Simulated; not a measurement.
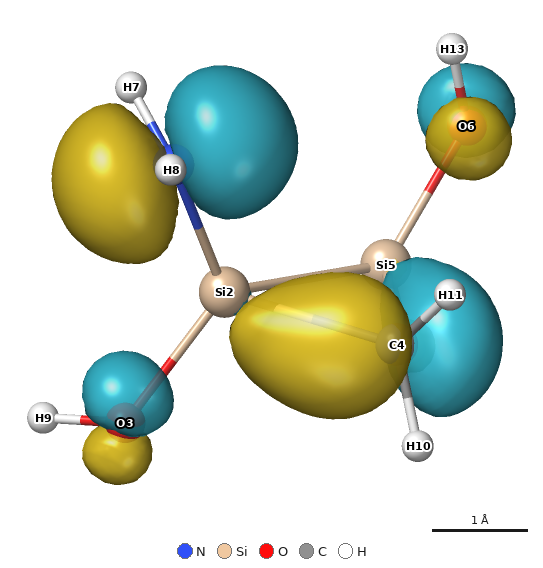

CH₇NO₂Si₂. The HOMO−1 at ±0.15 Å⁻³ᐟ² (yellow and cyan are the two phases), seen at a tilt.

Method: RKS PBE0-D4/6-31G.

```yaml
atoms:
  - { symbol: N, position_ang: [-1.9963, -0.4706, 0.1266] }
  - { symbol: Si, position_ang: [-0.5347, 0.1216, -0.6345] }
  - { symbol: O, position_ang: [-0.6615, 0.6099, -2.2892] }
  - { symbol: C, position_ang: [1.0408, -0.9251, -0.3664] }
  - { symbol: Si, position_ang: [1.2748, 0.7223, 0.6450] }
  - { symbol: O, position_ang: [1.3853, 0.7033, 2.3712] }
  - { symbol: H, position_ang: [-2.5697, 0.1090, 0.7173] }
  - { symbol: H, position_ang: [-2.4082, -1.3587, -0.1184] }
  - { symbol: H, position_ang: [-1.1816, 1.3876, -2.5426] }
  - { symbol: H, position_ang: [1.7197, -1.0638, -1.2091] }
  - { symbol: H, position_ang: [0.9084, -1.8497, 0.1990] }
  - { symbol: H, position_ang: [2.3744, 1.6291, 0.1975] }
  - { symbol: H, position_ang: [0.6688, 0.3504, 2.9186] }
```

Where does this orbital lie, and at what energy?

By Hirshfeld shares it lies mainly on N1 (about 35 %), C4 (about 20 %), Si2 (about 10 %), O6 (about 5 %) and Si5 (about 5 %). Its energy is −7.35 eV.

Cost: the PBE0-D4/6-31G relaxation behind this (13 atoms in its input) took 2.5 min of wall time on one thread of Arm Neoverse V1, with a peak memory of 0.18 GiB. Launch command: `dft run input.yaml --threads 1 --pin off --max-ram 2048MiB --backend cpu --events-out ev --progress --plain --runs-dir out`. The host was shared with other jobs. The program was a development build.
